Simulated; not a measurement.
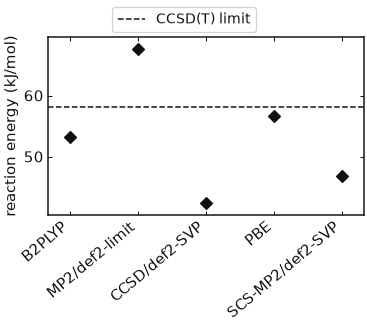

Electronic reaction energy of GaP₂H₅ (P[PH][GaH2]) + CH₃BClF (FCBCl) → CH₄BClFGa (FC[B](Cl)[GaH2]) + P₂H₄ (PP) (SMILES in brackets) at several levels (functionals in def2-TZVPP unless a basis is named), isolated molecules at PBE0-D4 triple-zeta geometries, minima by their frequencies, no zero-point or thermal terms. The line is frozen-core CCSD(T) at the basis limit (MP2 extrapolated from triple and quadruple zeta, plus CCSD(T) less MP2 in a smaller set). B2PLYP holds a correlation term that converges slowly with the basis, so part of the distance to the limit is basis error. No dispersion term is added to B2PLYP. The distance of CCSD/def2-SVP and SCS-MP2/def2-SVP to the limit includes basis error.

### What range do the values span, the line included?

From 42.4 kJ/mol (CCSD/def2-SVP) to 67.6 kJ/mol (MP2/def2-limit).

### Give the values.

```tsv
level	kJ/mol	less CCSD(T) limit
B2PLYP	53.2	−4.9
MP2/def2-limit	67.6	9.5
CCSD/def2-SVP	42.4	−15.7
PBE	56.6	−1.5
SCS-MP2/def2-SVP	46.8	−11.3
CCSD(T) limit	58.1	0.0
```

Known limits of this run: no scalar relativity up to krypton; outer-core shells are correlated without core-valence functions, which makes the correlated values less sure; one conformer of each flexible molecule.
